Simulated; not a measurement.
Geometry optimisation.

Program: an electronic-structure code.

```
crystal:
  lattice:
    - [-1.4276907929, 1.4276907929, 2.1720232679]
    - [1.4276907929, -1.4276907929, 2.1720232679]
    - [1.4276907929, 1.4276907929, -2.1720232679]
  atoms:
    - { symbol: Ti, position: [0.0, 0.0, 0.0] }
basis:
  ecutwfc: 420
kpoints:
  mp_grid: { grid: [8, 8, 8] }
hamiltonian:
  xc: pbesol
scf:
  occupations: { method: gaussian, width: 0.1 }
  lower_state_search: "off"
output:
  forces: true
  stress: true
  eigenvalues: true
relax:
  adjacent_minimum: "off"
  f_tol: 0.04
  max_steps: 70
  cell: { stress_tol: 0.4 }
```

Question: How does the optimisation go?

Answer: The optimisation met its thresholds at geometry 6, counting the start as the first. The energy fell by about 27 meV/atom from the first step to the last. Step 5 went uphill and was rejected by the line search. All forces vanish by symmetry, so only the cell moves. The volume shrinks from 17.7 to 16.7 Å³ per atom (−6 %), overshooting to 16.0 at step 2, as the pressure goes from −5.9 GPa to about 0 GPa.

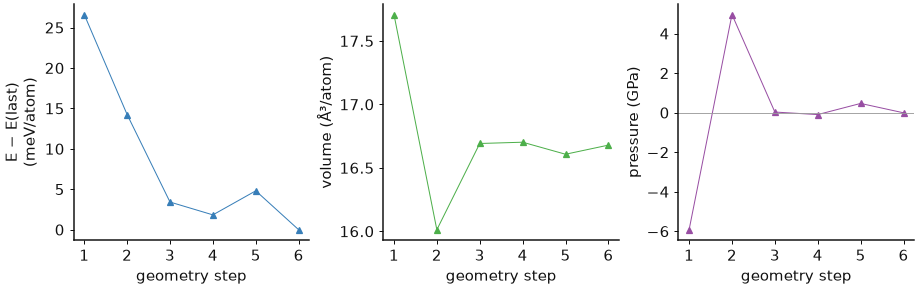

History of the run, step by step. Atoms and cell relax. A closing SCF on a freshly chosen basis isn't drawn.

Cost: the PBEsol cell relaxation behind this took 3.9 s of wall time on one thread (processor not recorded). The program was a development build.
